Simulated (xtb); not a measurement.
**Run report: C2HF3O, geometry relaxation (part 1 of 3)**

C2HF3O, SMILES OC(F)=C(F)F, computed with GFN2-xTB (xtb 6.7.1).

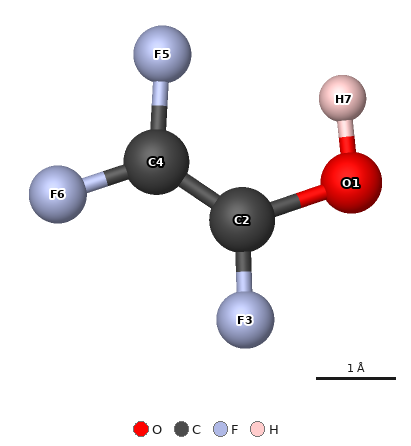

Figure 1. The structure as given in the input (ball-and-stick view, seen on its broad side; atoms are numbered from 1 in the order of the input). Bond lengths as drawn: C–C 1.31 Å, C–F 1.27 to 1.37 Å, C–O 1.51 Å and H–O 1.07 Å.

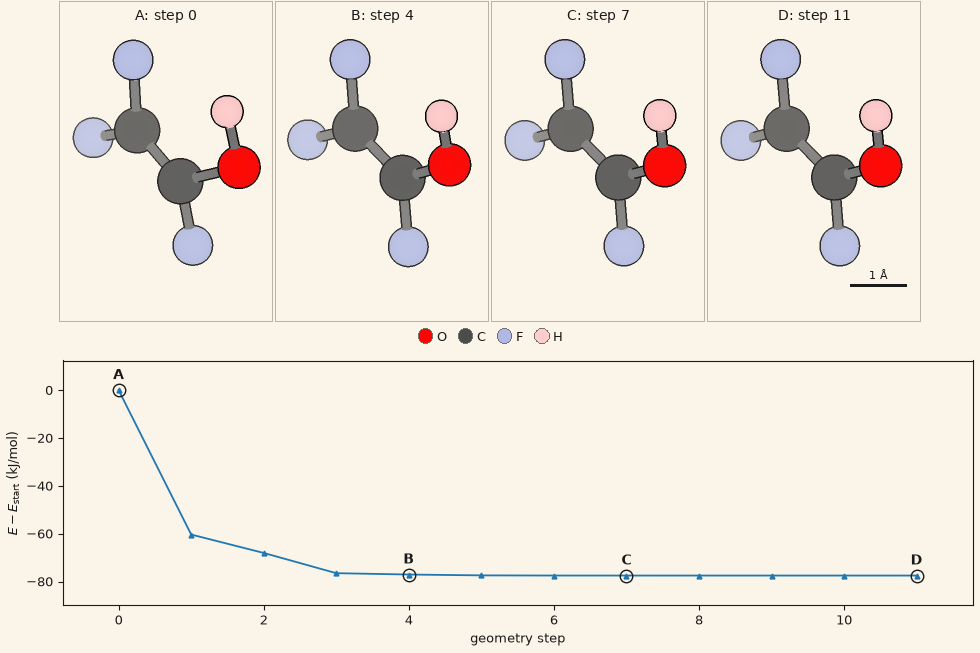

Figure 2. Frames of the relaxation (ball-and-stick view, seen at a tilt) above the curves, on which the letters mark them (steps are counted from 0).

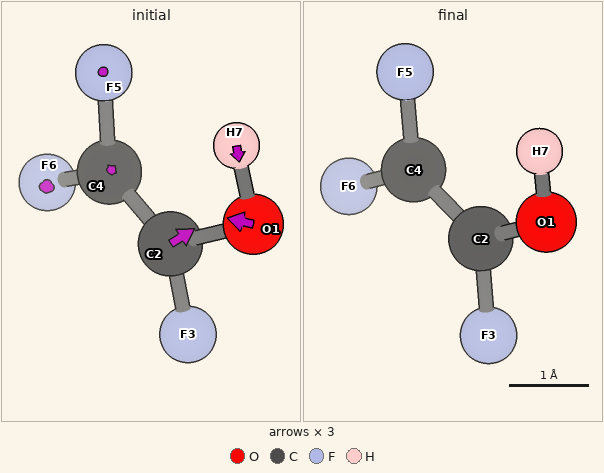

Figure 3. Before (left) and after (right) the relaxation, at one scale (ball-and-stick view, seen at a tilt). The pink arrows give the displacements, magnified 3 times. Over 11 geometry steps the energy falls by 77.5 kJ/mol. The atom that moves furthest after the best rigid fit is C2 (0.13 Å). Largest moves by element: C 0.13 Å, O 0.12 Å, H 0.08 Å, F 0.07 Å. Among the contacts that change: O1–C2 1.511 → 1.339 Å, O1–H7 1.074 → 0.966 Å, C2–F3 1.265 → 1.328 Å, C4–F5 1.373 → 1.342 Å. Among the angles that change: C2–O1–H7 103.2° → 111.4°, O1–C2–F3 106.7° → 112.6°, F3–C2–C4 125.9° → 120.8°. (Atoms are counted from 1 in the order of the input.)

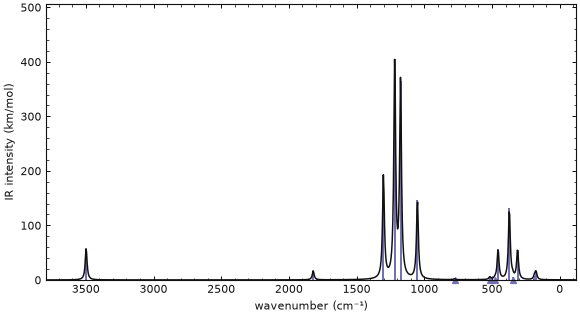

Figure 4. Harmonic infrared spectrum, unscaled: sticks (degenerate modes added up, dark ones marked on the axis) with a Lorentzian envelope of 16 cm⁻¹ full width, scaled to the tallest stick. 15 modes from 175 to 3498 cm⁻¹, none imaginary. The strongest line is at 1219 cm⁻¹ (404 km/mol). All modes, in cm⁻¹ (km/mol): 175 (14.1), 186 (7.7), 311 (55), 348 (4.8), 372 (132), 455 (56), 476 (1.8), 516 (4.6), 777 (1.7), 1051 (147), 1176 (365), 1219 (404), 1302 (193), 1820 (17.0), 3498 (59).

The input and output of the run follow.

## Input file (input.xyz)
```
7

O     -0.22107    -1.03986    -1.28166
C      0.20669    -0.58811     0.09570
F      0.42143    -1.63512     0.77245
C      0.06632     0.62500     0.57801
F     -0.28769     1.66947    -0.24011
F      0.24115     1.01654     1.82949
H     -0.43123    -0.11612    -1.78755
```

## File xcontrol
```
$chrg 0
$spin 0
$end
```

Run as:
```bash
xtb input.xyz --ohess extreme -I xcontrol --gfn 2 > run.log
```

## Log
```
* xtb version 6.7.1
   ID    Z sym.   atoms
    1    8 O      1
    2    6 C      2, 4
    3    9 F      3, 5, 6
    4    1 H      7

           -------------------------------------------------
          |                Calculation Setup                |
           -------------------------------------------------

          program call               : xtb input.xyz --ohess extreme -I xcontrol --gfn 2
          coordinate file            : input.xyz
          omp threads                :                     1

           -------------------------------------------------
          |                 G F N 2 - x T B                 |
           -------------------------------------------------

      * Hamiltonian:
        H0-scaling (s, p, d)           1.850000    2.230000    2.230000
        zeta-weighting                 0.500000
      * Dispersion:
        s8                             2.700000
        a1                             0.520000
        a2                             5.000000
        s9                             5.000000
      * Repulsion:
        kExp                           1.500000    1.000000
        rExp                           1.000000
      * Coulomb:
        alpha                          2.000000
        third order                    shell-resolved
        anisotropic                    true
        a3                             3.000000
        a5                             4.000000
        cn-shift                       1.200000
        cn-exp                         4.000000
        max-rad                        5.000000

          ...................................................
          :                      SETUP                      :
          :.................................................:
          :  # basis functions                  25          :
          :  # atomic orbitals                  25          :
          :  # shells                           13          :
          :  # electrons                        36          :
          :  max. iterations                   250          :
          :  Hamiltonian                  GFN2-xTB          :
          :  restarted?                      false          :
          :  GBSA solvation                  false          :
          :  PC potential                    false          :
          :  electronic temp.          300.0000000     K    :
          :  accuracy                    1.0000000          :
          :  -> integral cutoff          0.2500000E+02      :
          :  -> integral neglect         0.1000000E-07      :
          :  -> SCF convergence          0.1000000E-05 Eh   :
          :  -> wf. convergence          0.1000000E-03 e    :
          :  Broyden damping             0.4000000          :
          :  net charge                          0          :
          :  unpaired electrons                  0          :
          ...................................................

 iter      E             dE          RMSdq      gap      omega  full diag
   1    -23.0604771 -0.230605E+02  0.513E+00    5.17       0.0  T
   2    -23.0836463 -0.231692E-01  0.254E+00    4.81       1.0  T
   3    -23.0832548  0.391444E-03  0.126E+00    4.92       1.0  T
   4    -23.0843306 -0.107577E-02  0.471E-01    4.93       1.0  T
   5    -23.0853025 -0.971889E-03  0.102E-01    4.90       1.0  T
   6    -23.0853191 -0.165804E-04  0.380E-02    4.91       1.0  T
   7    -23.0853188  0.291701E-06  0.190E-02    4.91       2.0  T
   8    -23.0853198 -0.107171E-05  0.480E-03    4.91       7.9  T
   9    -23.0853199 -0.596512E-07  0.106E-03    4.91      35.7  T
  10    -23.0853199 -0.142792E-08  0.228E-04    4.91     166.1  T
  11    -23.0853199 -0.415987E-10  0.451E-05    4.91     837.9  T

   *** convergence criteria satisfied after 11 iterations ***

         #    Occupation            Energy/Eh            Energy/eV
      -------------------------------------------------------------
         1        2.0000           -0.8988591             -24.4592
       ...           ...                  ...                  ...
        12        2.0000           -0.5756608             -15.6645
        13        2.0000           -0.5608960             -15.2628
        14        2.0000           -0.5582446             -15.1906
        15        2.0000           -0.5516235             -15.0104
        16        2.0000           -0.5338840             -14.5277
        17        2.0000           -0.5237241             -14.2513
        18        2.0000           -0.4485853             -12.2066 (HOMO)
        19                         -0.2682298              -7.2989 (LUMO)
        20                         -0.1474345              -4.0119
        21                         -0.0492482              -1.3401
        22                         -0.0424427              -1.1549
        23                          0.1156610               3.1473
       ...                                ...                  ...
        25                          0.6029441              16.4069
      -------------------------------------------------------------
                  HL-Gap            0.1803555 Eh            4.9077 eV
             Fermi-level           -0.3584076 Eh           -9.7528 eV

 SCC (total)                   0 d,  0 h,  0 min,  0.005 sec
 SCC setup                      ...        0 min,  0.000 sec (  1.736%)
 Dispersion                     ...        0 min,  0.000 sec (  0.778%)
 classical contributions        ...        0 min,  0.000 sec (  0.273%)
 integral evaluation            ...        0 min,  0.001 sec ( 14.186%)
 iterations                     ...        0 min,  0.002 sec ( 51.527%)
 molecular gradient             ...        0 min,  0.001 sec ( 28.735%)
 printout                       ...        0 min,  0.000 sec (  2.572%)

         :::::::::::::::::::::::::::::::::::::::::::::::::::::
         ::                     SUMMARY                     ::
         :::::::::::::::::::::::::::::::::::::::::::::::::::::
         :: total energy             -22.981118945443 Eh    ::
         :: gradient norm              0.173108893691 Eh/a0 ::
         :: HOMO-LUMO gap              4.907723809618 eV    ::
         ::.................................................::
         :: SCC energy               -23.085319365987 Eh    ::
         :: -> isotropic ES            0.047904808556 Eh    ::
         :: -> anisotropic ES          0.004861439713 Eh    ::
         :: -> anisotropic XC         -0.015432952080 Eh    ::
         :: -> dispersion             -0.002886417005 Eh    ::
         :: repulsion energy           0.104200420544 Eh    ::
         :: add. restraining           0.000000000000 Eh    ::
         :: total charge              -0.000000000000 e     ::
         :::::::::::::::::::::::::::::::::::::::::::::::::::::

      -----------------------------------------------------------
     |                   =====================                   |
     |                        A N C O P T                        |
     |                   =====================                   |
     |               Approximate Normal Coordinate               |
     |                Rational Function Optimizer                |
      -----------------------------------------------------------
      -----------------------------------------------------------
     |                   =====================                   |
     |                        A N C O P T                        |
     |                   =====================                   |
     |               Approximate Normal Coordinate               |
     |                Rational Function Optimizer                |
      -----------------------------------------------------------

          ...................................................
          :                      SETUP                      :
          :.................................................:
          :   optimization level           extreme          :
          :   max. optcycles                   200          :
          :   ANC micro-cycles                  20          :
          :   degrees of freedom                15          :
          :.................................................:
          :   RF solver                   davidson          :
          :   write xtbopt.log                true          :
          :   linear?                        false          :
          :   energy convergence         0.5000000E-07 Eh   :
          :   grad. convergence          0.5000000E-04 Eh/α :
          :   maxmium RF displ.          1.0000000          :
          :   Hlow (freq-cutoff)         0.1000000E-01      :
          :   Hmax (freq-cutoff)         5.0000000          :
          :   S6 in model hess.         20.0000000          :
          ...................................................

generating ANC from exact Hessian ...
Using Lindh-Hessian (1995)
 Shifting diagonal of input Hessian by    0.0000000000000000
 Lowest  eigenvalues of input Hessian
    0.000000    0.000000    0.000000    0.000000    0.000000    0.000000
    0.012198    0.029664    0.039945    0.054435    0.098847    0.151665
    0.207087    0.263278    0.341604    0.516380    0.960357    1.142451
 Highest eigenvalues
    0.516380    0.960357    1.142451    1.553670    2.083125    2.332706

........................................................................
.............................. CYCLE    1 ..............................
........................................................................

 iter      E             dE          RMSdq      gap      omega  full diag
   1    -23.0853199 -0.230853E+02  0.255E-05    4.91       0.0  T
   2    -23.0853199 -0.126832E-11  0.915E-06    4.91    4128.8  T
   3    -23.0853199  0.000000E+00  0.562E-06    4.91    6719.8  T
     SCC iter.                  ...        0 min,  0.001 sec
     gradient                   ...        0 min,  0.001 sec
 * total energy  :   -22.9811189 Eh     change       -0.2113865E-11 Eh
   gradient norm :     0.1731092 Eh/α   predicted     0.0000000E+00 (-100.00%)
   displ. norm   :     0.2686472 α      lambda       -0.3136397E-01
   maximum displ.:     0.1423972 α      in ANC's #4, #9, #3, ...

........................................................................
.............................. CYCLE    2 ..............................
........................................................................

 iter      E             dE          RMSdq      gap      omega  full diag
   1    -23.1087929 -0.231088E+02  0.513E-01    4.94       0.0  T
   2    -23.1091508 -0.357866E-03  0.349E-01    4.94       1.0  T
   3    -23.1093534 -0.202606E-03  0.219E-01    4.95       1.0  T
   4    -23.1094118 -0.584006E-04  0.569E-02    4.95       1.0  T
   5    -23.1094154 -0.359182E-05  0.126E-02    4.96       3.0  T
   6    -23.1094154 -0.593843E-07  0.427E-03    4.96       8.9  T
   7    -23.1094155 -0.755855E-08  0.138E-03    4.96      27.3  T
   8    -23.1094155 -0.821395E-09  0.567E-04    4.96      66.7  T
   9    -23.1094155 -0.301359E-09  0.536E-05    4.96     705.1  T
     SCC iter.                  ...        0 min,  0.001 sec
     gradient                   ...        0 min,  0.001 sec
 * total energy  :   -23.0041096 Eh     change       -0.2299062E-01 Eh
   gradient norm :     0.0896163 Eh/α   predicted    -0.1681377E-01 ( -26.87%)
   displ. norm   :     0.2938832 α      lambda       -0.1822799E-01
   maximum displ.:     0.1374709 α      in ANC's #3, #10, #9, ...

........................................................................
.............................. CYCLE    3 ..............................
........................................................................
```

The xtb run behind this (7 atoms in its input) needed 0.24 s on one thread of Intel Xeon at 2.7 GHz. The host was shared with other jobs, which can slow a run.
